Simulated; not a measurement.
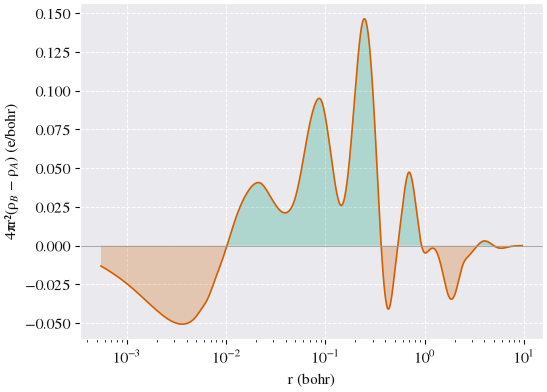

Pa²⁺ (Z = 91, 89 electrons) in [Rn] 5f2 6d1 (open shells shared over both j by 2j + 1) was computed by two methods: HCTH/407; OLYP. Both runs are Dirac and spherical. Computed with the in-house radial solver.

The plot shows the radial density of run B less that of run A; on the logarithmic r axis, areas aren't charges.

A is OLYP and B is HCTH/407.

How do the two densities differ?

Answer. B holds 0.040 electrons more than A where the difference is positive (most at r = 0.25 bohr) and as many fewer where it is negative (most at r = 0.0036 bohr), out of 89 electrons.

Cost: of two timed runs behind this, the shorter took 0.19 s of wall time and the longer 0.2 s, on one thread (processor not recorded).
